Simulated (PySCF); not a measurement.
C6H9BO2: NMR shielding calculation

System: C6H9BO2, SMILES CC1=CCC=C1B(O)O.
Method: GIAO PBE0/pcSseg-0 NMR shielding, non-relativistic, gas phase (PySCF 2.14.0).

The geometry comes from this level: GFN2-xTB. It belongs to a series of runs on one base structure; here: PBE0/pcSseg-0; guess huckel. Figures and captions count atoms from 1; the log counts them from 0 in places.

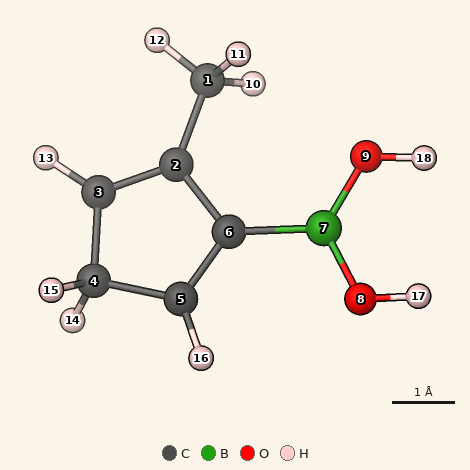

**Figure 1.** The structure (ball-and-stick view, seen at a tilt; atoms are numbered from 1 in the order of the input).

**Input**
```
{"job": {"kind": "nmr", "xc": "PBE0", "basis": "pcSseg-0", "pop": false, "scf": {"guess": "huckel"}}, "charge": 0, "multiplicity": 1}
C     -1.104725     1.790049     0.299964
C     -0.918494     0.324823     0.119405
C     -1.871845    -0.617571     0.097614
C     -1.262715    -1.962582    -0.118758
C      0.188530    -1.636863    -0.210930
C      0.391615    -0.309667    -0.074076
B      1.790624     0.390415    -0.110914
O      2.876221    -0.399003    -0.341057
O      1.895460     1.731350     0.086904
H     -0.761507     2.319717    -0.586905
H     -0.507018     2.141984     1.137870
H     -2.151703     2.026580     0.475991
H     -2.930086    -0.467693     0.214535
H     -1.627937    -2.435571    -1.033594
H     -1.474147    -2.651546     0.702450
H      0.951580    -2.377136    -0.366544
H      3.728826     0.038038    -0.358147
H      2.778560     2.100993     0.054535
```

The first line tells a small driver script what to run in PySCF; the rest is the geometry in Å.

Machine: 1 CPU thread, shared host.

Run as:
```bash
OMP_NUM_THREADS=1 python <driver script> task.json out
```

**The program's output**
```
final grid: 149224 points
cycle   1  E = -403.8563429106  dE =  8.285e-01  |g| = 3.522e+00  |ddm| = 6.625e+00
cycle   2  E = -371.2689646667  dE =  3.259e+01  |g| = 9.295e+00  |ddm| = 4.926e+01
cycle   3  E = -407.3990051758  dE = -3.613e+01  |g| = 1.757e+00  |ddm| = 5.002e+01
cycle   4  E = -407.7744750179  dE = -3.755e-01  |g| = 9.004e-01  |ddm| = 2.654e+00
cycle   5  E = -408.0146019917  dE = -2.401e-01  |g| = 2.726e-01  |ddm| = 1.347e+00
cycle   6  E = -408.0250214569  dE = -1.042e-02  |g| = 1.961e-01  |ddm| = 4.942e-01
cycle   7  E = -408.0355022415  dE = -1.048e-02  |g| = 3.976e-02  |ddm| = 3.027e-01
cycle   8  E = -408.0358859061  dE = -3.837e-04  |g| = 1.528e-02  |ddm| = 7.862e-02
cycle   9  E = -408.0359419506  dE = -5.604e-05  |g| = 4.466e-03  |ddm| = 1.991e-02
cycle  10  E = -408.0359469426  dE = -4.992e-06  |g| = 9.913e-04  |ddm| = 7.660e-03
cycle  11  E = -408.0359471697  dE = -2.271e-07  |g| = 2.913e-04  |ddm| = 1.544e-03
cycle  12  E = -408.0359471900  dE = -2.033e-08  |g| = 8.879e-05  |ddm| = 3.913e-04
cycle  13  E = -408.0359471916  dE = -1.520e-09  |g| = 4.135e-05  |ddm| = 1.380e-04
cycle  14  E = -408.0359471919  dE = -3.566e-10  |g| = 8.200e-06  |ddm| = 4.599e-05
converged SCF energy = -408.0359471919

GIAO shielding tensors (ppm)
atom      isotropic    diamagn.    paramagn.     s11        s22        s33       span
  0 C      173.082     241.377     -68.295    163.433    167.476    188.336     24.903
  1 C       39.648     265.405    -225.757    -67.225     40.119    146.050    213.275
  2 C       56.653     258.355    -201.702    -40.017     65.905    144.071    184.088
  3 C      148.053     255.226    -107.173    138.273    143.321    162.566     24.292
  4 C       28.564     257.978    -229.414    -87.729     21.353    152.068    239.797
  5 C       42.609     263.004    -220.395    -59.054     34.942    151.938    210.992
  6 B       82.554     188.709    -106.154     71.790     76.196     99.677     27.886
  7 O      222.725     389.405    -166.680    134.928    263.650    269.598    134.670
  8 O      223.603     390.664    -167.062    141.817    256.701    272.290    130.473
  9 H       30.672      28.412       2.260     26.287     29.806     35.924      9.638
 10 H       30.462      28.450       2.012     25.521     30.347     35.518      9.997
 11 H       31.080      29.212       1.868     25.976     30.566     36.699     10.723
 12 H       27.454      32.308      -4.854     25.862     27.713     28.787      2.925
 13 H       30.365      31.625      -1.260     26.120     28.189     36.786     10.666
 14 H       30.358      31.623      -1.264     26.105     28.217     36.753     10.649
 15 H       25.783      32.448      -6.666     24.253     24.459     28.637      4.384
 16 H       30.310      28.298       2.012     25.551     25.634     39.745     14.194
 17 H       30.367      28.761       1.606     25.701     25.807     39.595     13.894
```

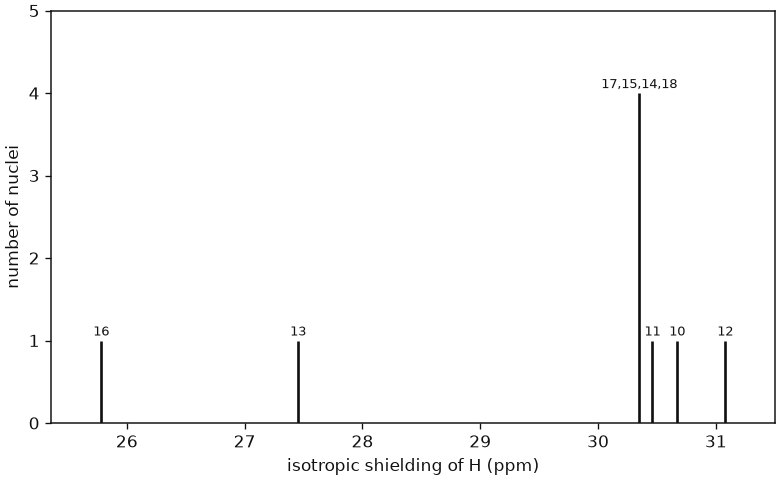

**Figure 2.** Isotropic shieldings of the hydrogen nuclei in this fixed geometry, labelled by atom number; shielding grows to the right, so chemical shift grows to the left. The least shielded is H16 (25.8 ppm), the most shielded H12 (31.1 ppm).

**Results in brief**

| quantity | value |
| --- | --- |
| outcome | converged |
| total energy | −408.035947 hartree |
| HOMO | −5.98 eV |
| LUMO | −0.37 eV |
| dipole moment | 2.95 D |
| isotropic shielding, C | 28.6 to 173.1 ppm |
| isotropic shielding, B | 82.6 ppm |
| isotropic shielding, O | 222.7 to 223.6 ppm |
| isotropic shielding, H | 25.8 to 31.1 ppm |
| wall time | 13 s |
| peak memory | 0.68 GiB |

**Notes**

Settings chosen away from the usual ones: PBE0/pcSseg-0; guess huckel.

Hardware used: one thread of Arm Neoverse V1. The machine was shared with other jobs.
